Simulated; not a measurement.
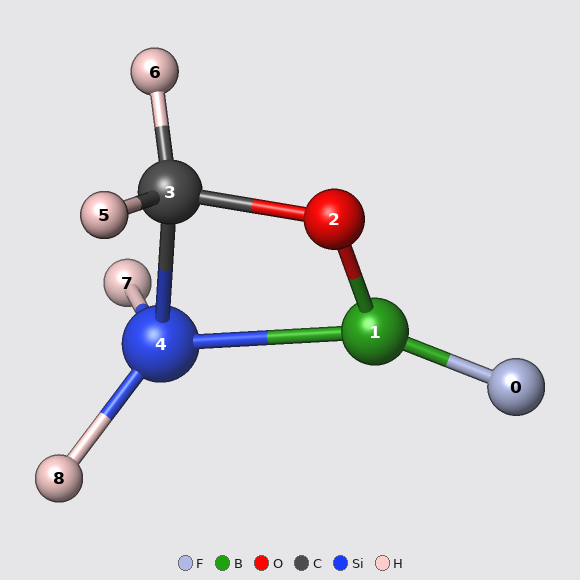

The picture shows the input geometry. Atoms are numbered from 0, in the order of the input.

Input:

```yaml
crystal:
  periodic: [false, false, false]
  atoms:
    - {symbol: F, position_ang: [-1.033044, 2.137000, 1.282194]}
    - {symbol: B, position_ang: [-0.496891, 1.089339, 0.696048]}
    - {symbol: O, position_ang: [0.497741, 0.370128, 1.282216]}
    - {symbol: C, position_ang: [0.796604, -0.685649, 0.311198]}
    - {symbol: Si, position_ang: [-0.519509, -0.081925, -0.944403]}
    - {symbol: H, position_ang: [1.843113, -0.605669, 0.014100]}
    - {symbol: H, position_ang: [0.629021, -1.655370, 0.781761]}
    - {symbol: H, position_ang: [-1.641709, -1.023346, -1.197710]}
    - {symbol: H, position_ang: [0.013174, 0.409294, -2.242403]}
basis:
  gaussian: {orbitals: def2-SVP}
hamiltonian: {xc: {name: revPBE}}
md: {timestep: 0.5 fs, n_steps: 20, ensemble: nve, temperature: 500, initial_velocities: maxwell_boltzmann, seed: 90}
```

It was started with:

```sh
dft run in.yaml --threads 2 --pin off --events-out ev --progress --plain --max-ram 4352MiB
```

Output (its end):

```
mean field -14410.20476328 eV, -529.5652574629 hartree, gradient 2.5e-5 eV, S^2 0.000000; 1 other end points of the search recorded, 0 dependent functions left out
the calculation of the forces begins
reference -14410.20480637 eV, -529.5652590466 hartree; 23, 23 occupied and 71, 71 virtual orbitals, 1031 factors
md step    20: t =    10.00 fs  T =   295.8 K  F+E_penalty+E_count = -14410.20476328 eV  E_kin = 0.267666 eV  conserved = -14409.93709715 eV  (29 SCF iters)
Total energy: -14410.20480637 eV, -529.5652590466 hartree
Atom 0 at    -1.034606     2.098430     1.285480 Å, force    -0.651959     1.111403     0.296512 eV/Å
Atom 1 at    -0.450985     1.097587     0.671216 Å, force    -0.417476     0.056681    -0.374012 eV/Å
Atom 2 at     0.499267     0.399262     1.315403 Å, force     0.866654    -0.872426    -0.132927 eV/Å
Atom 3 at     0.807649    -0.710563     0.351824 Å, force    -0.265483     0.903467     0.079665 eV/Å
Atom 4 at    -0.534195    -0.058739    -0.980486 Å, force     0.050561    -0.580091     0.374062 eV/Å
Atom 5 at     1.875854    -0.709914     0.154715 Å, force     0.809803     0.368316    -0.505853 eV/Å
Atom 6 at     0.678161    -1.615423     0.932807 Å, force    -0.660672    -1.020503     0.092314 eV/Å
Atom 7 at    -1.659142    -1.039427    -1.126097 Å, force    -0.187387    -0.084486     0.163051 eV/Å
Atom 8 at    -0.260784     0.316617    -2.406788 Å, force     0.455960     0.117640     0.007188 eV/Å
Dipole moment:     0.133425    -0.267319    -0.274614 e Å
```

Self-consistency was reached.

Timing: the run behind this (9 atoms in its input) took 27 s (wall time) on 2 threads of Arm Neoverse V2. The host was shared, and the program was a development build.
